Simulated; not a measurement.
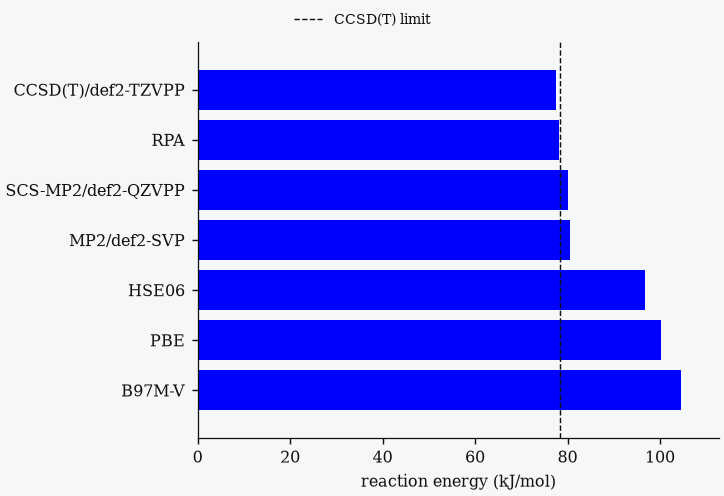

Electronic reaction energy of ZrIF₃ ([F][Zr]([F])([F])[I]) + C₂H₇N (CNC) → C₂H₆F₂INZr (C[N](C)[Zr]([F])([F])[I]) + HF (F) (SMILES in brackets) at several levels (functionals in def2-TZVPP unless a basis is named), isolated molecules at PBE0-D4 triple-zeta geometries, minima by their frequencies, no zero-point or thermal terms. The line is frozen-core CCSD(T) at the basis limit (MP2 extrapolated from triple and quadruple zeta, plus CCSD(T) less MP2 in a smaller set). RPA holds a correlation term that converges slowly with the basis, so part of the distance to the limit is basis error. No dispersion term is added to HSE06 and PBE. The distance of CCSD(T)/def2-TZVPP, SCS-MP2/def2-QZVPP and MP2/def2-SVP to the limit includes basis error. Core potentials past Kr.

Q: Which level comes closest to the line (CCSD(T) limit), and which misses most?

A: Closest RPA (78.2 kJ/mol), against 78.4 kJ/mol; farthest B97M-V (104.4 kJ/mol).

Q: Give the values.

A:
```tsv
level	kJ/mol	less CCSD(T) limit
CCSD(T)/def2-TZVPP	77.5	−0.8
RPA	78.2	−0.2
SCS-MP2/def2-QZVPP	80.0	1.7
MP2/def2-SVP	80.6	2.2
HSE06	96.7	18.4
PBE	100.1	21.8
B97M-V	104.4	26.1
CCSD(T) limit	78.4	0.0
```

Note: outer-core shells are correlated without core-valence functions, which makes the correlated values less sure; spin-orbit coupling is left out, and with I it can shift these values; one conformer of each flexible molecule.
